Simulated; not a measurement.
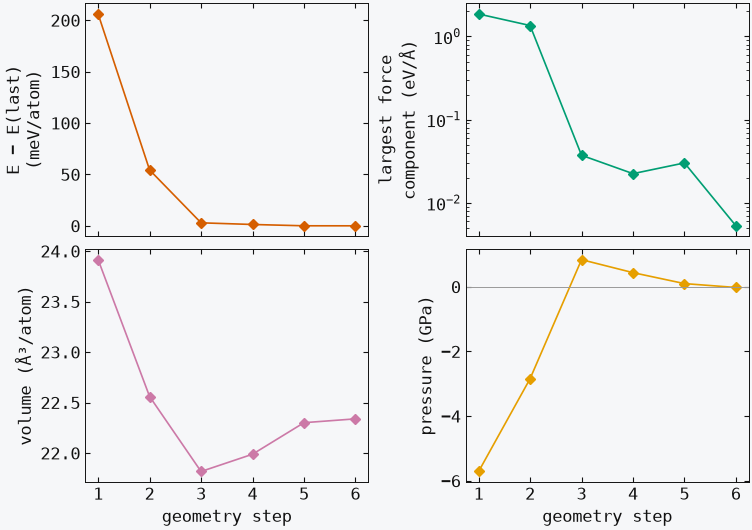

History of a geometry optimisation. Atoms and cell relax. A closing SCF on a freshly chosen basis isn't drawn.

```
crystal:
  lattice:
    - [0.0, 4.06039, 0.0]
    - [4.06039, 0.0, 0.0]
    - [2.030195, 2.030195, -8.703364]
  atoms:
    - { symbol: S, position: [0.123, 0.123, 0.754] }
    - { symbol: S, position: [0.877, 0.877, 0.246] }
    - { symbol: Ge, position: [0.5, 0.0, 0.0] }
    - { symbol: Ge, position: [0.0, 0.5, 0.0] }
    - { symbol: Br, position: [0.3123, 0.3123, 0.3754] }
    - { symbol: Br, position: [0.6877, 0.6877, 0.6246] }
  symmetry: { tolerance: 0.0003 }
kpoints:
  mp_grid: { grid: [5, 5, 5], shift: [0, 0, 0] }
magnetization:
  spin_polarized: false
scf:
  occupations: { method: gaussian, width: 0.0143 }
  mixing: { preconditioner: kerker_dos }
hamiltonian:
  pseudopotentials: { kind: paw }
  xc: r2scan
basis:
  ecutwfc: 500
output:
  forces: true
  stress: true
  eigenvalues: true
relax:
  max_steps: 40
  cell: {}
```

Run as:
```bash
dft run input.yaml --threads 1 --pin off --max-ram 2560MiB --backend cpu --events-out ev --progress --plain --runs-dir out
```

> How did it end, and what did it gain?

The optimisation met its thresholds at geometry 6, counting the start as the first. The energy fell by about 210 meV/atom from the first step to the last. The largest force component goes from about 1.9 eV/Å at the start to 5 × 10⁻³ eV/Å at the end.

> Was the starting cell too large or too small?

The volume shrinks from 23.9 to 22.3 Å³ per atom (−7 %), overshooting to 21.8 at step 3, as the pressure goes from −5.7 GPa to about 0 GPa. The start was expanded.

Cost: the run behind this (6 atoms in its input) took 95 s (wall time) on one thread of Arm Neoverse V2. The host was shared, and the program was a development build.
